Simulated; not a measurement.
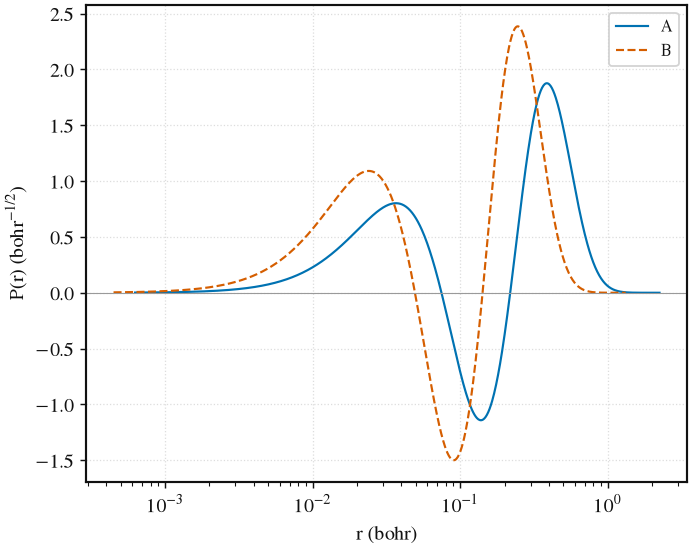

Two nuclei with the same 48 electrons, [Kr] 4d10 5s2, were computed: Cn⁶⁴⁺; Hg³²⁺. Method: Dirac Kohn-Sham, PBE, spin-unpolarised, spherical densities, point nucleus; computed with the in-house radial solver.

The plot shows P(r) = r R(r) of the 4p3/2 orbital in both runs (large components where relativistic).

> Which curve belongs to which run?

A is Hg³²⁺ (⟨r⟩ = 0.400 bohr, eigenvalue −1654 eV); B is Cn⁶⁴⁺ (⟨r⟩ = 0.248 bohr, eigenvalue −5149 eV). The larger nuclear charge pulls the orbital in.

Timing: of two timed runs behind this, the shorter needed 0.13 s of wall time and the longer 0.14 s, on one thread (processor not recorded).
